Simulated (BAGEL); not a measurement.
# TiH4O4 (SMILES O[Ti](O)(O)O): HF/STO-3G (density fitting with qzvpp-jkfit)

What is the energy change on altering one bond length of TiH4O4 at HF/STO-3G (density fitting with qzvpp-jkfit)? 

The calculation is run with BAGEL 1.2.2.

**1. The molecule**

TiH4O4 has 9 atoms, charge 0, and is taken as a singlet. SMILES: `O[Ti](O)(O)O`. The coordinates come from a PBE0-D4/def2-TZVP relaxation. This is one conformer, not always the lowest.

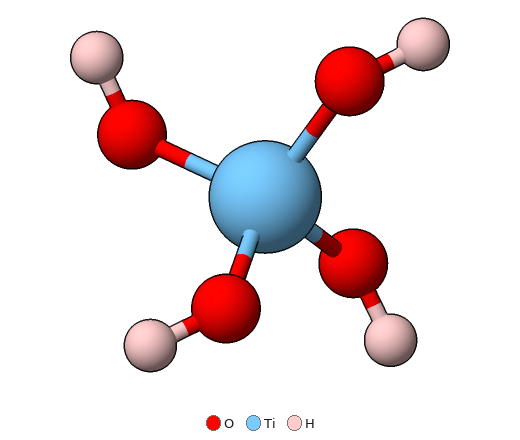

The structure, seen from a chosen angle (oxygen red, titanium blue, hydrogen pink).

**2. A single-point energy at HF/STO-3G (density fitting with qzvpp-jkfit)**

File hf.json:

```json
{ "bagel": [

{
  "title": "molecule",
  "basis": "sto-3g",
  "df_basis": "qzvpp-jkfit",
  "angstrom": true,
  "geometry": [
    { "atom": "O", "xyz": [   -0.125250,    1.268390,   -1.272730 ] },
    { "atom": "Ti", "xyz": [    0.000070,    0.000090,   -0.000050 ] },
    { "atom": "O", "xyz": [    1.651710,   -0.715310,   -0.066120 ] },
    { "atom": "O", "xyz": [   -1.235630,   -1.279200,   -0.283830 ] },
    { "atom": "O", "xyz": [   -0.290490,    0.726280,    1.622320 ] },
    { "atom": "H", "xyz": [   -0.813470,    1.413950,   -1.922910 ] },
    { "atom": "H", "xyz": [    2.270980,   -0.885970,    0.644480 ] },
    { "atom": "H", "xyz": [   -1.123140,   -2.176250,   -0.600550 ] },
    { "atom": "H", "xyz": [   -0.334770,    1.648010,    1.879390 ] }
  ]
},
{
  "title": "hf"
},
{
  "title": "print",
  "file": "orbitals.molden",
  "orbitals": true
}

]}
```

Command:

```console
$ BAGEL_NUM_THREADS=1 BAGEL hf.json > hf.out
```

Standard output:

```text
* using 1 threads per process

  ===============================================================
  ===============================================================

  *** Geometry ***

  { "atom" : "O", "xyz" : [     -0.236688,      2.396910,     -2.405111 ] },
  { "atom" : "Ti", "xyz" : [      0.000132,      0.000170,     -0.000094 ] },
  { "atom" : "O", "xyz" : [      3.121280,     -1.351740,     -0.124949 ] },
  { "atom" : "O", "xyz" : [     -2.335002,     -2.417338,     -0.536361 ] },
  { "atom" : "O", "xyz" : [     -0.548947,      1.372470,      3.065740 ] },
  { "atom" : "H", "xyz" : [     -1.537236,      2.671978,     -3.633773 ] },
  { "atom" : "H", "xyz" : [      4.291530,     -1.674241,      1.217891 ] },
  { "atom" : "H", "xyz" : [     -2.122427,     -4.112516,     -1.134875 ] },
  { "atom" : "H", "xyz" : [     -0.632624,      3.114288,      3.551532 ] },

  Number of auxiliary basis functions:      644

  Since a DF basis is specified, we compute 2- and 3-index integrals:
    o Being stored without compression. Storage requirement is 0.009 GB

  Number of basis functions:       42
  Number of electrons      :       58

    * METHOD: MOLECULE                             0.33

  *** RHF ***

  === Nuclear Repulsion ===
   327.3350931368

      * DIIS with orbital gradients will be used.

  === RHF iteration (sto-3g) ===
      0      -1137.59785943          0.02052850           0.05
      1      -1137.75580689          0.01182308           0.04
      2      -1137.80748828          0.00090448           0.05
      3      -1137.80801317          0.00013459           0.04
      4      -1137.80802871          0.00002307           0.04
      5      -1137.80802936          0.00000546           0.04
      6      -1137.80802940          0.00000127           0.05
      7      -1137.80802940          0.00000023           0.05
      8      -1137.80802940          0.00000004           0.05
      9      -1137.80802940          0.00000002           0.04
     10      -1137.80802940          0.00000000           0.05
    * SCF iteration converged.

    * Permanent dipole moment:
           (    0.000511,    -0.000098,    -0.000634) a.u.

    * METHOD: HF                                   0.65

    * METHOD: PRINT                                0.01

  ===============================================================
```

Wall time 1.4 s (1 thread of AMD EPYC 7R43 (Zen 3), shared host); peak memory 0.093 GiB.

**3. The distorted shape**

File hf.json:

```json
{ "bagel": [

{
  "title": "molecule",
  "basis": "sto-3g",
  "df_basis": "qzvpp-jkfit",
  "angstrom": true,
  "geometry": [
    { "atom": "O", "xyz": [      -0.187912,       1.902563,      -1.909093 ] },
    { "atom": "Ti", "xyz": [       0.000070,       0.000090,      -0.000050 ] },
    { "atom": "O", "xyz": [       1.651710,      -0.715310,      -0.066120 ] },
    { "atom": "O", "xyz": [      -1.235630,      -1.279200,      -0.283830 ] },
    { "atom": "O", "xyz": [      -0.290490,       0.726280,       1.622320 ] },
    { "atom": "H", "xyz": [      -0.876132,       2.048123,      -2.559273 ] },
    { "atom": "H", "xyz": [       2.270980,      -0.885970,       0.644480 ] },
    { "atom": "H", "xyz": [      -1.123140,      -2.176250,      -0.600550 ] },
    { "atom": "H", "xyz": [      -0.334770,       1.648010,       1.879390 ] }
  ]
},

{ "title": "hf" },

{ "title": "print", "file": "orbitals.molden", "orbitals": true }

]}
```

Command:

```console
$ BAGEL_NUM_THREADS=1 BAGEL hf.json > hf.out
```

Standard output:

```text
* using 1 threads per process

  ===============================================================
  ===============================================================

  *** Geometry ***

  { "atom" : "O", "xyz" : [     -0.355102,      3.595323,     -3.607663 ] },
  { "atom" : "Ti", "xyz" : [      0.000132,      0.000170,     -0.000094 ] },
  { "atom" : "O", "xyz" : [      3.121280,     -1.351740,     -0.124949 ] },
  { "atom" : "O", "xyz" : [     -2.335002,     -2.417338,     -0.536361 ] },
  { "atom" : "O", "xyz" : [     -0.548947,      1.372470,      3.065740 ] },
  { "atom" : "H", "xyz" : [     -1.655650,      3.870392,     -4.836325 ] },
  { "atom" : "H", "xyz" : [      4.291530,     -1.674241,      1.217891 ] },
  { "atom" : "H", "xyz" : [     -2.122427,     -4.112516,     -1.134875 ] },
  { "atom" : "H", "xyz" : [     -0.632624,      3.114288,      3.551532 ] },

  Number of auxiliary basis functions:      644

  Since a DF basis is specified, we compute 2- and 3-index integrals:
    o Being stored without compression. Storage requirement is 0.009 GB

  Number of basis functions:       42
  Number of electrons      :       58

    * METHOD: MOLECULE                             0.39

  *** RHF ***

  === Nuclear Repulsion ===
   300.3927873006

      * DIIS with orbital gradients will be used.

  === RHF iteration (sto-3g) ===
      0      -1137.23293107          0.02445555           0.07
      1      -1137.26093898          0.03051272           0.06
      2      -1137.58253560          0.00237595           0.06
      3      -1137.58721113          0.00099018           0.06
      4      -1137.58806230          0.00036772           0.06
      5      -1137.58826699          0.00009174           0.06
      6      -1137.58827500          0.00001993           0.06
      7      -1137.58827560          0.00001122           0.06
      8      -1137.58827576          0.00000349           0.06
      9      -1137.58827578          0.00000158           0.06
     10      -1137.58827579          0.00000087           0.06
     11      -1137.58827579          0.00000048           0.06
     12      -1137.58827579          0.00000021           0.05
     13      -1137.58827579          0.00000006           0.06
     14      -1137.58827579          0.00000002           0.06
     15      -1137.58827579          0.00000001           0.06
    * SCF iteration converged.

    * Permanent dipole moment:
           (   -0.239927,     0.946556,    -1.033114) a.u.

    * METHOD: HF                                   1.13

    * METHOD: PRINT                                0.01

  ===============================================================
```

Run time: 2 s. Hardware: 1 thread of AMD EPYC 7R43 (Zen 3), shared host; peak memory 0.095 GiB.

**4. What came out**

At HF/STO-3G (density fitting with qzvpp-jkfit):

| quantity | value |
| --- | --- |
| first shape: total energy | -1137.80803 Eh |
| first shape: dipole moment | 0.00 D |
| first shape: HOMO energy | -9.24 eV |
| first shape: LUMO energy | 10.01 eV |
| first shape: HOMO–LUMO gap | 19.25 eV |
| distorted shape: total energy | -1137.58828 Eh |
| distorted shape: dipole moment | 3.61 D |
| distorted shape: HOMO energy | -5.24 eV |
| distorted shape: LUMO energy | 6.79 eV |
| distorted shape: HOMO–LUMO gap | 12.03 eV |
| energy change with the O1–Ti2 bond stretched from 1.801 to 2.702 Å | 5.980 eV |

What this shows: With the O1–Ti2 bond stretched from 1.801 to 2.702 Å the energy rises by 5.98 eV (138 kcal/mol). The first shape isn't relaxed at this level, so the change isn't measured from a minimum. The minimal basis adds a large error of its own.
